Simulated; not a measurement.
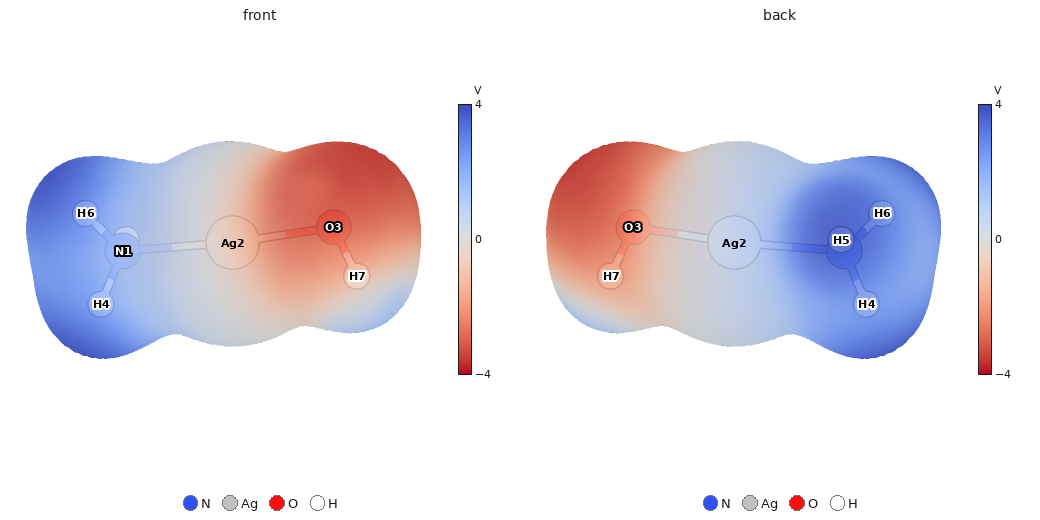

AgH₄NO (SMILES [NH3+][Ag-][OH]). The molecular electrostatic potential painted on the density surface at 0.004 e/bohr³, seen from the front and from behind; the colour scale runs from red (negative) to blue (positive).

Geometry: PBE0-D4/def2-TZVP; core potentials replace the inner electrons of Ag.

These are results of RKS PBE0-D4/def2-TZVPP, not measurements.

The calculation's input:

```
crystal:
  periodic: [false, false, false]
  atoms:
    - {symbol: N, position_ang: [-1.195003, 0.656241, -0.218600]}
    - {symbol: Ag, position_ang: [0.701353, -0.245257, 0.180282]}
    - {symbol: O, position_ang: [2.493346, -0.967563, 0.606455]}
    - {symbol: H, position_ang: [-1.889779, -0.045297, -0.446746]}
    - {symbol: H, position_ang: [-1.138875, 1.301029, -0.998535]}
    - {symbol: H, position_ang: [-1.530381, 1.172164, 0.586897]}
    - {symbol: H, position_ang: [2.559349, -1.871317, 0.290237]}
basis:
  gaussian: {orbitals: def2-TZVPP}
hamiltonian: {xc: pbe0, dispersion: d4}
output: {orbitals: {seedname: orbitals}}
```

Launched as:

```sh
dft run in.yaml --threads 2 --pin off --events-out ev --progress --plain --max-ram 32768MiB --backend cpu
```

**Which sites attract a positive test charge, and which a negative one?**

A positive charge is drawn to the negative regions and a negative charge to the positive ones. The most negative region (about −3.4 V) lies over O3, the most positive (about +3.7 V) over H4, H5 and H6. O3 is a likely acceptor of a hydrogen bond.

The PBE0-D4/def2-TZVPP single point behind this (7 atoms in its input) took 1.7 s (wall time) on 2 threads of AMD EPYC 7R13. The host was shared with other jobs. The program was a development build.
